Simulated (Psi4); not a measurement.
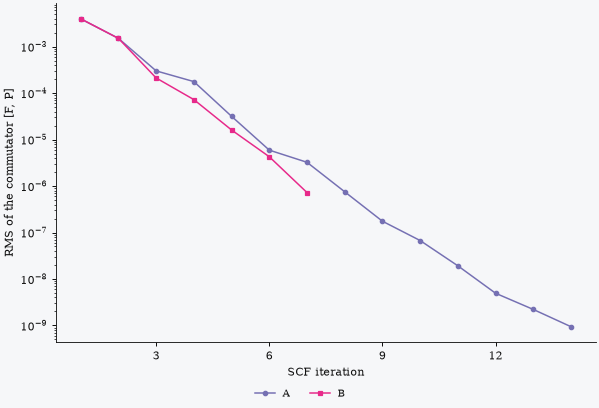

Two SCF runs that differ in one setting.
System: Cl2HIn (SMILES [Cl][InH][Cl]).
Method: RHF TDHF, def2-SVP (Psi4 1.11).

A: damping_percentage set to 20
B: usual settings

Question: Which runs converged, and in how many iterations?

Answer: Run B converged in 7 iterations. Run A converged in 14 iterations. Damping keeps part of the old density at each step, which slows an SCF that didn't need it. Both end at the same energy within 1 meV.

Of two timed runs behind this (inputs of 4 atoms), the shorter took 2.8 s of wall time and the longer 3.3 s, on one thread of AMD EPYC 9R45 (Zen 5). The hosts were shared, so the times are rough.
